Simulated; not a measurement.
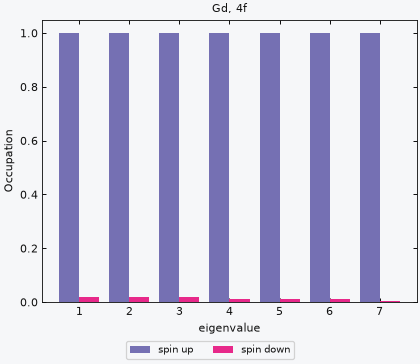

Eigenvalues of the local occupation matrix of the f shell (Löwdin-orthogonalised atomic projectors).

System: Gd, space group Im-3m, 1 atom in the cell, bcc type.

```
Gd
1.0
    -2.02394    2.02394    2.02394
     2.02394   -2.02394    2.02394
     2.02394    2.02394   -2.02394
Gd
1
Direct
  0.00000 0.00000 0.00000
```

Method: DFT PBE, scalar-relativistic, plane waves, PAW, spin-polarised, 14×14×14 k mesh, 600 eV cutoff, Gaussian smearing of 0.05 eV.

Q: How many states of the shell are filled, counting eigenvalues over 0.6?

A: Counting eigenvalues over 0.6 as filled, Gd has 7 filled f states (f⁷), 7 up and 0 down; the eigenvalues sum to 7.1.

Spin-orbit coupling is left out, which matters for Gd. Open shells can settle in several states, and this one need not be the lowest.

Time and hardware: the PBE single point behind this needed 12 s of wall time on 2 threads (processor not recorded). The program was a development build.
